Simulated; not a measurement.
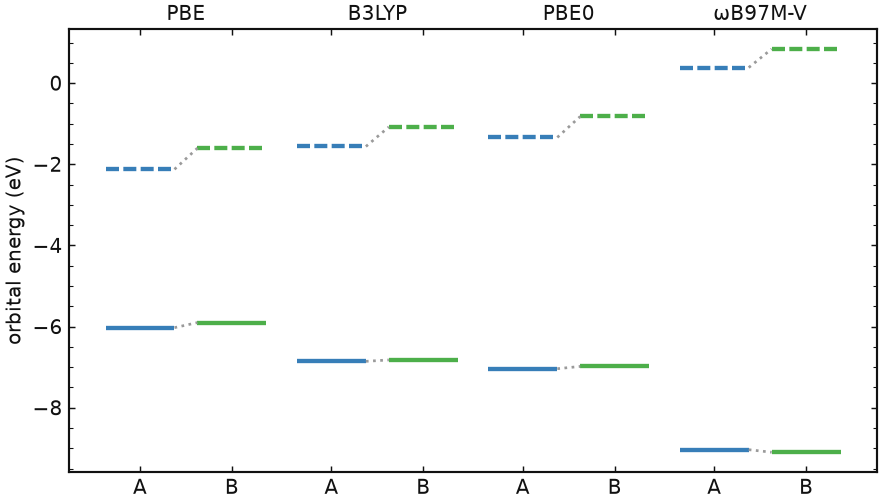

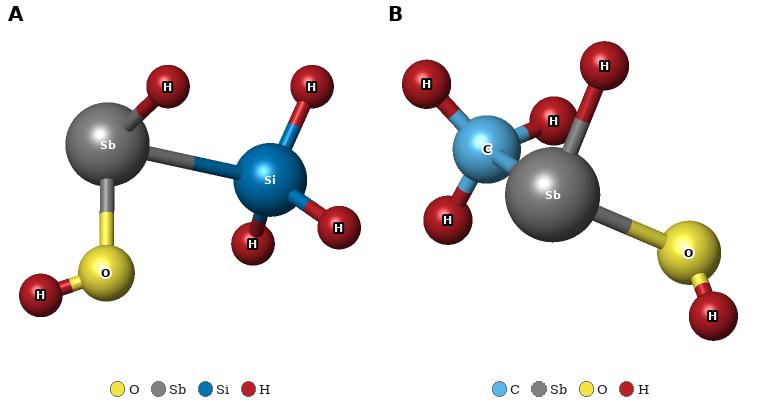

One change: A, SiSbH₅O (SMILES [OH][SbH][SiH3]), becomes B, CH₅OSb (SMILES [CH3][SbH][OH]). SiH₃ on Sb is replaced by CH₃. HOMO (solid) and LUMO (dashed) computed in def2-TZVPP at PBE0-D4/def2-TZVP geometries, both minima by their frequencies, gas phase. Empty levels above zero depend strongly on the basis.

Question: What does the change do to HOMO and LUMO?

Answer: PBE: the HOMO rises by 0.12 eV, the LUMO rises by 0.52 eV, and the separation goes from 3.90 to 4.30 eV. B3LYP: the HOMO rises by 0.03 eV, the LUMO rises by 0.48 eV, and the separation goes from 5.30 to 5.74 eV. PBE0: the HOMO rises by 0.06 eV, the LUMO rises by 0.52 eV, and the separation goes from 5.70 to 6.16 eV. ωB97M-V: the HOMO falls by 0.06 eV, the LUMO rises by 0.46 eV, and the separation goes from 9.42 to 9.94 eV.

Question: Do the functionals agree on the effect?

Answer: Not on every direction; the HOMO shift lies between −0.06 and 0.12 eV and the LUMO shift between 0.46 and 0.52 eV, while the separations themselves differ by up to 5.6 eV between functionals.

Note: core potentials past krypton; spin-orbit coupling is left out, and with Sb it can shift these values.
